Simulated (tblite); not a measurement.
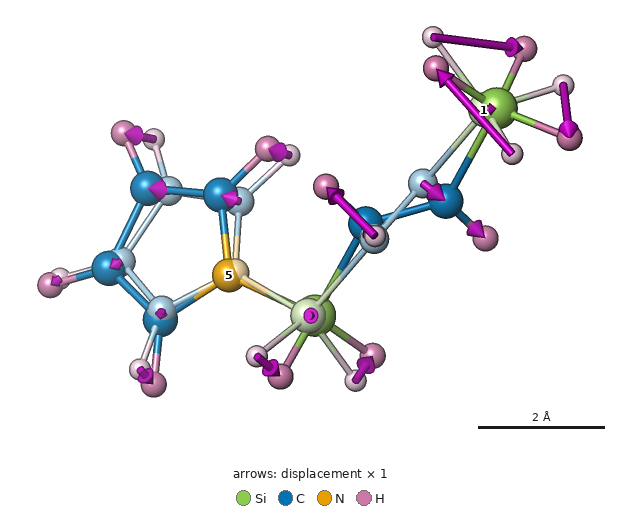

A relaxation of C$_{6}$H$_{11}$NSi$_{2}$. The starting structure is drawn faded, the final one solid; purple arrows show the displacements, at their true length. The two geometries are superimposed by the best rigid fit.

Style: ball-and-stick. Shown from a free direction.

Theory: GFN2-xTB geometry optimisation, gas phase (tblite 0.8.0). 

> Which element moves most?

Hydrogen: up to 1.91 Å, against 0.53 Å for carbon.

> What did the optimiser do to the structure, and how much energy did it gain?

After 212 geometry steps the energy has fallen by 36.9 kJ/mol. The atom that moves furthest after the best rigid fit is an H atom (1.91 Å). By element the largest moves are H 1.91 Å, C 0.53 Å, Si 0.30 Å, N 0.10 Å. Some distances before and after: C–Si 1.824 → 1.880 Å, C–N 1.331 → 1.370 Å, C–C 1.379 → 1.416 Å, C–C 1.397 → 1.361 Å. Among the angles between lasting bonds that change: C–C–H 121.5° → 130.3°, C–Si–N 115.1° → 106.4°, Si–C–C 117.0° → 125.5°. Among other motions, torsion angles change about C–Si by about 70°, C–Si by about 30°. The run took 2.9 s on 1 thread of Intel(R) Xeon(R) Processor @ 2.70GHz, with other jobs on the host.
